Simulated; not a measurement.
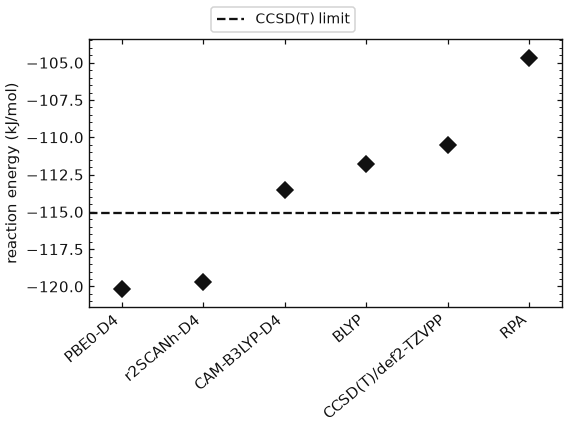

Electronic reaction energy of InNH₂Br₂ ([NH2][In]([Br])[Br]) + HBr (Br) → InBr₃ ([Br][In]([Br])[Br]) + NH₃ (N) (SMILES in brackets) at several levels (functionals in def2-TZVPP unless a basis is named), isolated molecules at PBE0-D4 triple-zeta geometries, minima by their frequencies, no zero-point or thermal terms. The line is frozen-core CCSD(T) at the basis limit (MP2 extrapolated from triple and quadruple zeta, plus CCSD(T) less MP2 in a smaller set). RPA holds a correlation term that converges slowly with the basis, so part of the distance to the limit is basis error. No dispersion term is added to BLYP. The distance of CCSD(T)/def2-TZVPP to the limit includes basis error. Core potentials past Kr. The limit lies 4.5 kJ/mol from CCSD(T)/def2-TZVPP, so the line itself is uncertain by a part of that.

> Which level comes closest to the line (CCSD(T) limit), and which misses most?

Closest CAM-B3LYP-D4 (−113.5 kJ/mol), against −115.1 kJ/mol; farthest RPA (−104.7 kJ/mol).

> Give the values.

```tsv
level	kJ/mol	less CCSD(T) limit
PBE0-D4	−120.2	−5.1
r2SCANh-D4	−119.7	−4.7
CAM-B3LYP-D4	−113.5	1.5
BLYP	−111.8	3.3
CCSD(T)/def2-TZVPP	−110.5	4.5
RPA	−104.7	10.4
CCSD(T) limit	−115.1	0.0
```

Caveats: no scalar relativity up to krypton; outer-core shells are correlated without core-valence functions, which makes the correlated values less sure; spin-orbit coupling is left out, and with In it can shift these values.
